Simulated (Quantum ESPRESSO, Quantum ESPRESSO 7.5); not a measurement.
**Ag(111): thickness series by an ASE script**

Wanted: a thickness series of Ag(111), driven from Python.

Calculated with Quantum ESPRESSO 7.5; plane-wave DFT, PBE, GBRV ultrasoft pseudopotentials.

**1. The starting structure**

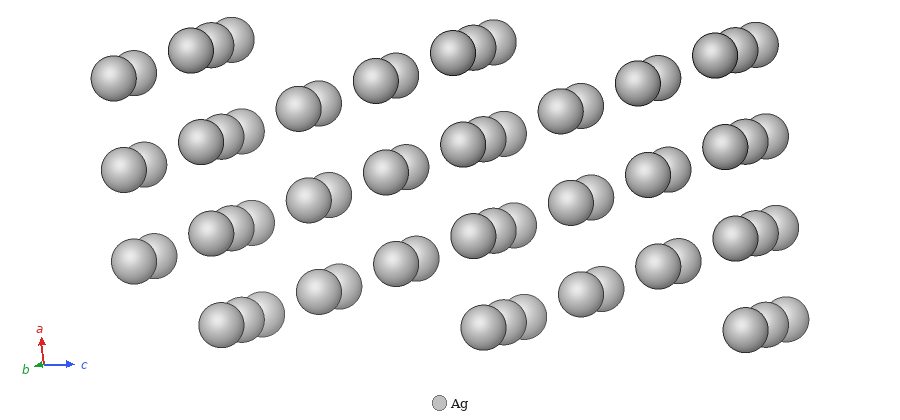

The cell as given, from the side, with the c axis across the page (silver light grey). 3×2×1 cells are drawn. Some periodic images of atoms are drawn too.

The cell holds 8 atoms: 8 Ag. Cell: a = 2.892 Å, b = 2.892 Å, c = 31.530 Å, α = 90.0°, β = 90.0°, γ = 60.0°. It derives from Ag. Vacuum lies along c.

Coordinates:

```
Ag
1.0
     2.89207    0.00000    0.00000
     1.44603    2.50460    0.00000
     0.00000    0.00000   31.52954
Ag
8
Direct
  0.66667 0.66667 0.23787
  0.00000 0.00000 0.31277
  0.33333 0.33333 0.38766
  0.66667 0.66667 0.46255
  0.00000 0.00000 0.53745
  0.33333 0.33333 0.61234
  0.66667 0.66667 0.68723
  0.00000 0.00000 0.76213
```

**2. The script**

ASE writes the inputs, starts pw.x and reads the results. Under ESM bc1 the zero of energy of a symmetric slab is the vacuum, so the work function is minus the Fermi level.

run.py reads:

```python
import json
import numpy as np
from ase.build import fcc111
from ase.calculators.espresso import Espresso, EspressoProfile

profile = EspressoProfile(command='mpirun -n 4 pw.x -nk 4', pseudo_dir='../pseudo')
pseudopotentials = {'Ag': 'ag_pbe_v1.4.uspp.F.UPF'}
system = {'ecutwfc': 40, 'ecutrho': 200, 'occupations': 'smearing', 'smearing': 'mv', 'degauss': 0.02}


def calculator(name, kpts, **extra):
    data = dict(control=dict(tprnfor=True, verbosity='high', disk_io='none'),
                system=system | extra,
                electrons=dict(conv_thr=1e-07, mixing_beta=0.4, mixing_mode='local-TF',
                               electron_maxstep=100))
    return Espresso(profile=profile, directory=name, pseudopotentials=pseudopotentials, kpts=kpts, input_data=data)


def centre(atoms):
    z = atoms.positions[:, 2]
    atoms.positions[:, 2] -= (z.max() + z.min()) / 2  # ESM wants the slab about z = 0
    return atoms


rows = []
for n in [3, 4, 5, 6, 7, 8]:
    slab = centre(fcc111('Ag', size=(1, 1, n), a=4.09, vacuum=7.5, periodic=True))
    slab.set_initial_magnetic_moments([0.0] * n)
    slab.calc = calculator(f'n{n}', (12, 12, 1), assume_isolated='esm', esm_bc='bc1')
    energy = slab.get_potential_energy()
    work = -slab.calc.get_fermi_level()
    force = slab.get_forces()[-1, 2]
    rows.append([n, energy, work, force])
    print(f'{n} layers: E = {energy:.5f} eV, work function {work:.3f} eV, force on the top atom {force:+.3f} eV/A')

n, energy = np.array(rows)[:, :2].T
slope, offset = np.polyfit(n[1:], energy[1:], 1)
area = np.linalg.norm(np.cross(*slab.cell[:2]))
gamma = offset / (2 * area) * 16.0218
print(f'bulk energy from the slope {slope:.5f} eV an atom; unrelaxed surface energy {gamma:.3f} J/m^2')
json.dump(dict(rows=rows, slope=slope, gamma=gamma), open('result.json', 'w'))
```

On the command line:

```
> OMP_NUM_THREADS=1 python run.py
```

What it wrote:

```text
3 layers: E = -12065.67545 eV, work function 4.562 eV, force on the top atom +0.136 eV/A
4 layers: E = -16087.83474 eV, work function 4.482 eV, force on the top atom +0.142 eV/A
5 layers: E = -20109.92313 eV, work function 4.485 eV, force on the top atom +0.174 eV/A
6 layers: E = -24132.05628 eV, work function 4.432 eV, force on the top atom +0.148 eV/A
7 layers: E = -28154.18037 eV, work function 4.488 eV, force on the top atom +0.172 eV/A
8 layers: E = -32176.27500 eV, work function 4.420 eV, force on the top atom +0.167 eV/A
bulk energy from the slope -4022.11378 eV an atom; unrelaxed surface energy 0.695 J/m^2
```

Run time: 15 min. Hardware: 4 MPI ranks of Arm Neoverse V2, shared host; peak memory 0.91 GiB.

The input that ASE wrote for the first run, and its log:

```
&CONTROL
   verbosity        = 'high'
   tprnfor          = .true.
   disk_io          = 'none'
   pseudo_dir       = '../pseudo'
/
&SYSTEM
   ecutwfc          = 40
   ecutrho          = 200
   occupations      = 'smearing'
   degauss          = 0.02
   smearing         = 'mv'
   assume_isolated  = 'esm'
   esm_bc           = 'bc1'
   ntyp             = 1
   nat              = 3
   ibrav            = 0
/
&ELECTRONS
   electron_maxstep = 100
   conv_thr         = 1e-07
   mixing_mode      = 'local-TF'
   mixing_beta      = 0.4
/
&IONS
/
&CELL
/
&FCP
/
&RISM
/
ATOMIC_SPECIES
Ag 107.8682 ag_pbe_v1.4.uspp.F.UPF

K_POINTS automatic
12 12 1  0 0 0

CELL_PARAMETERS angstrom
2.89206673505298 0.00000000000000 0.00000000000000
1.44603336752649 2.50460326199580 0.00000000000000
0.00000000000000 0.00000000000000 19.72272520197113

ATOMIC_POSITIONS angstrom
Ag 1.4460333675 0.8348677540 -2.3613626010  
Ag -0.0000000000 1.6697355080 0.0000000000  
Ag 0.0000000000 0.0000000000 2.3613626010
```

```text
Program PWSCF v.7.5 starts
[citation notice left out]

     Parallel version (MPI & OpenMP), running on       4 processor cores
     Number of MPI processes:                 4
     Threads/MPI process:                     1

     MPI processes distributed on     1 nodes
[... 1 line left out ...]

Warning: card &CELL ignored
Warning: card &FCP ignored
Warning: card &RISM ignored

     Current dimensions of program PWSCF are:
     Max number of different atomic species (ntypx) = 10
     Max number of k-points (npk) =  40000
     Max angular momentum in pseudopotentials (lmaxx) =  4
     Message from routine setup:
     using ibrav=0 with symmetry is DISCOURAGED, use correct ibrav instead

     K-points division:     npool     =       4
     Subspace diagonalization in iterative solution of the eigenvalue problem:
     a serial algorithm will be used

     G-vector sticks info
     --------------------
     sticks:   dense  smooth     PW     G-vecs:    dense   smooth      PW
     Sum         421     313    109                46163    32611    6085

     Using Slab Decomposition

     bravais-lattice index     =            0
     lattice parameter (alat)  =       5.4652  a.u.
     unit-cell volume          =     964.0749 (a.u.)^3
     number of atoms/cell      =            3
     number of atomic types    =            1
     number of electrons       =        57.00
     number of Kohn-Sham states=           35
     kinetic-energy cutoff     =      40.0000  Ry
     charge density cutoff     =     200.0000  Ry
     scf convergence threshold =      1.0E-07
     mixing beta               =       0.4000
     number of iterations used =            8  local-TF  mixing
     Exchange-correlation=  SLA  PW   PBX  PBC
                           (   1   4   3   4   0   0   0)

     Effective Screening Medium Method
     =================================
     Boundary Conditions: Vacuum-Slab-Vacuum
     total charge in unit cell        =   0.0000
     grid points for fit at edges     =        4

[... 10 lines left out ...]
     PseudoPot. # 1 for Ag read from file:
     ../pseudo/ag_pbe_v1.4.uspp.F.UPF
     Pseudo is Ultrasoft + core correction, Zval = 19.0
     Generated by new atomic code, or converted to UPF format
     Using radial grid of  887 points,  6 beta functions with:
                l(1) =   0
                l(2) =   0
                l(3) =   1
                l(4) =   1
                l(5) =   2
                l(6) =   2
     Q(r) pseudized with  6 coefficients,  rinner =    1.300   1.300   1.300
                                                       1.300   1.300

     atomic species   valence    mass     pseudopotential
     Ag               19.00   107.86820     Ag( 1.00)

     12 Sym. Ops., with inversion, found ( 6 have fractional translation)

                                    s                        frac. trans.

      isym =  1     identity

[... 580 lines left out ...]

     occupation numbers
     1.0000   1.0000   1.0000   1.0000   1.0000   1.0000   1.0000   1.0000
     1.0000   1.0000   1.0000   1.0000   1.0000   1.0000   1.0000   1.0000
     1.0000   1.0000   1.0000   1.0000   1.0000   1.0000   1.0000   1.0000
     1.0000   1.0000   1.0000   1.0000   1.0000   1.0000   0.0038   0.0000
     0.0000   0.0000   0.0000

[... 216 lines left out ...]

     the Fermi energy is    -4.5621 ev

!    total energy              =    -886.81086605 Ry
     estimated scf accuracy    <       0.00000006 Ry
     smearing contrib. (-TS)   =      -0.00054359 Ry
     internal energy E=F+TS    =    -886.81032246 Ry

     The total energy is F=E-TS. E is the sum of the following terms:
     one-electron contribution =    6367.47547119 Ry
     hartree contribution      =   -3200.00650506 Ry
     xc contribution           =     -86.88811793 Ry
     ewald contribution        =   -3967.39117066 Ry

     convergence has been achieved in  26 iterations

     negative rho (up, down):  2.129E-03 0.000E+00

     Forces acting on atoms (cartesian axes, Ry/au):

     atom    1 type  1   force =     0.00000000    0.00000000   -0.00529205
     atom    2 type  1   force =     0.00000000   -0.00000000    0.00000000
     atom    3 type  1   force =     0.00000000    0.00000000    0.00529205
     The non-local contrib.  to forces
     atom    1 type  1   force =     0.00000000    0.00000000   -0.13403267
     atom    2 type  1   force =     0.00000000    0.00000000    0.00000000
     atom    3 type  1   force =     0.00000000    0.00000000    0.13403267
     The ionic contribution  to forces
     atom    1 type  1   force =     0.00000000    0.00000000 -349.37535437
     atom    2 type  1   force =    -0.00000000   -0.00000000    0.00000000
     atom    3 type  1   force =    -0.00000000    0.00000000  349.37535437
     The local contribution  to forces
     atom    1 type  1   force =     0.00000001   -0.00000000  349.50387675
     atom    2 type  1   force =    -0.00000001   -0.00000000    0.00008458
     atom    3 type  1   force =    -0.00000001    0.00000000 -349.50370759
     The core correction contribution to forces
     atom    1 type  1   force =     0.00000000   -0.00000000    0.00104009
     atom    2 type  1   force =    -0.00000000   -0.00000000    0.00000000
     atom    3 type  1   force =    -0.00000000    0.00000000   -0.00104009
     The Hubbard contrib.    to forces
     atom    1 type  1   force =     0.00000000    0.00000000    0.00000000
     atom    2 type  1   force =     0.00000000    0.00000000    0.00000000
     atom    3 type  1   force =     0.00000000    0.00000000    0.00000000
     The SCF correction term to forces
     atom    1 type  1   force =     0.00000000   -0.00000000   -0.00073733
     atom    2 type  1   force =     0.00000001   -0.00000001   -0.00000008
     atom    3 type  1   force =     0.00000001   -0.00000000    0.00073719

     Total force =     0.007484     Total SCF correction =     0.001043
     SCF correction compared to forces is large: reduce conv_thr to get better values
     Message from routine punch:
     Nothing written, as per user request (disk_io='none')

[... 1 line left out ...]

[... 1 line left out ...]

[... 1 line left out ...]

[... 3 lines left out ...]

[... 1 line left out ...]

[... 2 lines left out ...]

[... 1 line left out ...]

[... 1 line left out ...]

=------------------------------------------------------------------------------=
   JOB DONE.
=------------------------------------------------------------------------------=
```

Read from the output:

* surface energy: 0.6954 J/m²
* work function of the thickest slab: 4.420 eV

The work function by layers:

| layers | work function (eV) |
| --- | --- |
| 3.00 | 4.56 |
| 4.00 | 4.48 |
| 5.00 | 4.49 |
| 6.00 | 4.43 |
| 7.00 | 4.49 |
| 8.00 | 4.42 |

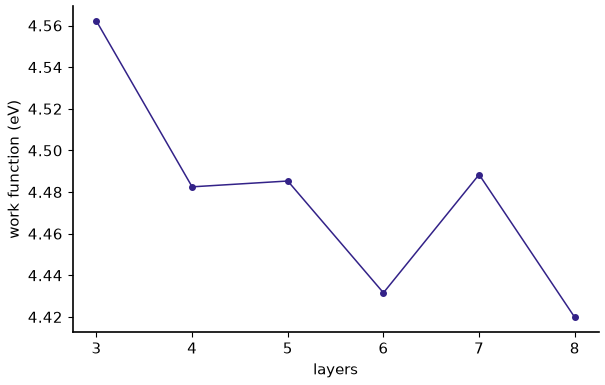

Work function, plotted against layers.

Table of force on the top atom along the normal by layers:

| layers | force on the top atom along the normal (eV/Å) |
| --- | --- |
| 3.00 | 0.136 |
| 4.00 | 0.142 |
| 5.00 | 0.174 |
| 6.00 | 0.148 |
| 7.00 | 0.172 |
| 8.00 | 0.167 |

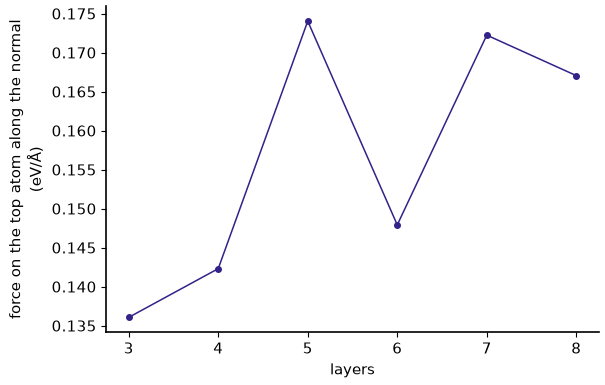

Force on the top atom along the normal against layers.

The energy less the bulk line's slope by layers:

| layers | energy less the bulk line's slope (meV) |
| --- | --- |
| 3.00 | 666 |
| 4.00 | 620 |
| 5.00 | 646 |
| 6.00 | 626 |
| 7.00 | 616 |
| 8.00 | 635 |

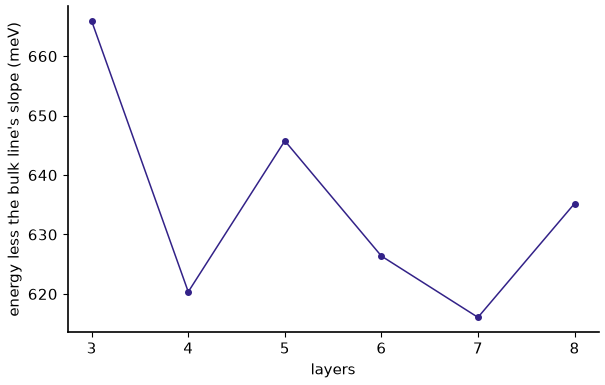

Energy less the bulk line's slope, plotted against layers.

**3. The script: PBE, SSSP efficiency**

Level of this step: plane-wave DFT, PBE, SSSP efficiency pseudopotentials (Quantum ESPRESSO 7.5).

run.py, as its differences from the input of step 2:

```diff
@@ -6,4 +6,4 @@
 profile = EspressoProfile(command='mpirun -n 4 pw.x -nk 4', pseudo_dir='../pseudo')
-pseudopotentials = {'Ag': 'ag_pbe_v1.4.uspp.F.UPF'}
-system = {'ecutwfc': 40, 'ecutrho': 200, 'occupations': 'smearing', 'smearing': 'mv', 'degauss': 0.02}
+pseudopotentials = {'Ag': 'Ag_ONCV_PBE-1.0.oncvpsp.upf'}
+system = {'ecutwfc': 45, 'ecutrho': 360, 'occupations': 'smearing', 'smearing': 'mv', 'degauss': 0.02}
```

On the command line:

```
> OMP_NUM_THREADS=1 python run.py
```

What it wrote:

```text
3 layers: E = -11727.17515 eV, work function 4.535 eV, force on the top atom +0.129 eV/A
4 layers: E = -15636.50618 eV, work function 4.455 eV, force on the top atom +0.133 eV/A
5 layers: E = -19545.76626 eV, work function 4.455 eV, force on the top atom +0.163 eV/A
6 layers: E = -23455.07163 eV, work function 4.403 eV, force on the top atom +0.130 eV/A
7 layers: E = -27364.36720 eV, work function 4.460 eV, force on the top atom +0.162 eV/A
8 layers: E = -31273.63418 eV, work function 4.393 eV, force on the top atom +0.146 eV/A
bulk energy from the slope -3909.28569 eV an atom; unrelaxed surface energy 0.713 J/m^2
```

The job ended after 14 min (4 MPI ranks; peak memory 1.1 GiB).

Numbers from this step:

```
surface energy                     : 0.7134 J/m²
work function of the thickest slab : 4.393 eV
```

The work function by layers:

| layers | work function (eV) |
| --- | --- |
| 3.00 | 4.53 |
| 4.00 | 4.45 |
| 5.00 | 4.45 |
| 6.00 | 4.40 |
| 7.00 | 4.46 |
| 8.00 | 4.39 |

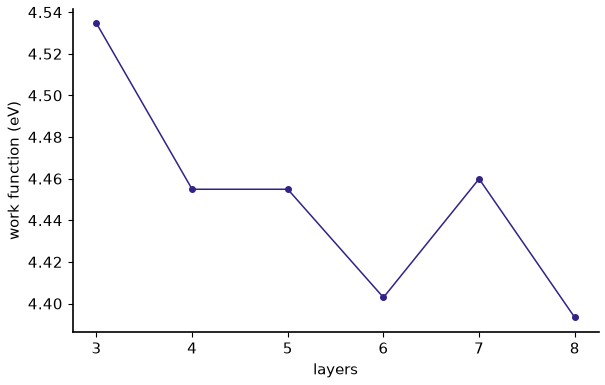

Work function, plotted against layers.

Force on the top atom along the normal against layers:

| layers | force on the top atom along the normal (eV/Å) |
| --- | --- |
| 3.00 | 0.129 |
| 4.00 | 0.133 |
| 5.00 | 0.163 |
| 6.00 | 0.130 |
| 7.00 | 0.162 |
| 8.00 | 0.146 |

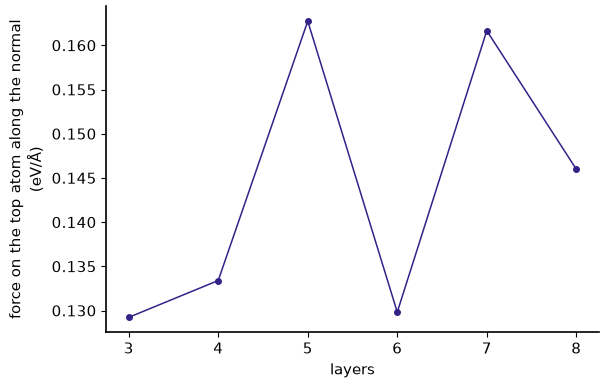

Force on the top atom along the normal, plotted against layers.

Energy less the bulk line's slope against layers:

| layers | energy less the bulk line's slope (meV) |
| --- | --- |
| 3.00 | 682 |
| 4.00 | 637 |
| 5.00 | 662 |
| 6.00 | 643 |
| 7.00 | 633 |
| 8.00 | 651 |

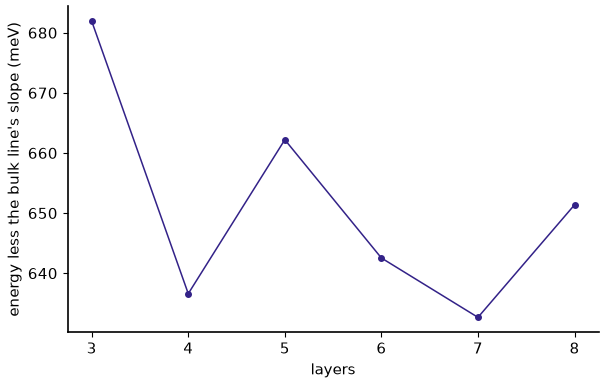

Energy less the bulk line's slope, plotted against layers.

**4. A check by hand**

γ = (E_N − N e_bulk)/(2A). The excess of the thickest slab is 0.635 eV and A = 7.243 Å²: 0.635/(2 × 7.243) × 16.02 = 0.70 J/m² (1 eV/Å² = 16.02 J/m²); the fit's intercept gives 0.70.

**5. Outcome**

```
work function of the thickest slab, PBE, GBRV ultrasoft  : 4.42 eV
unrelaxed surface energy, PBE, GBRV ultrasoft            : 0.70 J/m²
work function of the thickest slab, PBE, SSSP efficiency : 4.39 eV
unrelaxed surface energy, PBE, SSSP efficiency           : 0.71 J/m²
```

In words: The thickest slab gives a work function of 4.42 eV and the series an unrelaxed surface energy of 0.70 J/m² (PBE, GBRV ultrasoft). The work function swings by 0.14 eV over 3 to 8 layers and by 0.07 eV over the last step; confined states crossing the Fermi level and the finite mesh both contribute. So 8 layers don't yet hold the work function to 0.05 eV on this mesh. The force on the top atom of the thickest slab points outwards (0.17 eV/Å). The slabs are cut from the bulk at the tabulated lattice constant and not relaxed; the surface energy comes from a straight line through the energies of all but the thinnest slab.

[Logs are printed without paths, hosts, clocks, repeated set-up lines and the standing remarks that a program may print on its own settings, such as how far it seeks lower states.]

[Hosts, paths, dates, database ids (printed as entryN), source tags and the programs' standing remarks are cut or masked in the printed files.]

[Maps of the electrostatic potential energy from the unnamed code leave out the sawtooth potential of an applied field or a dipole correction, so their vacuum need not be flat; planar profiles and work functions include it.]
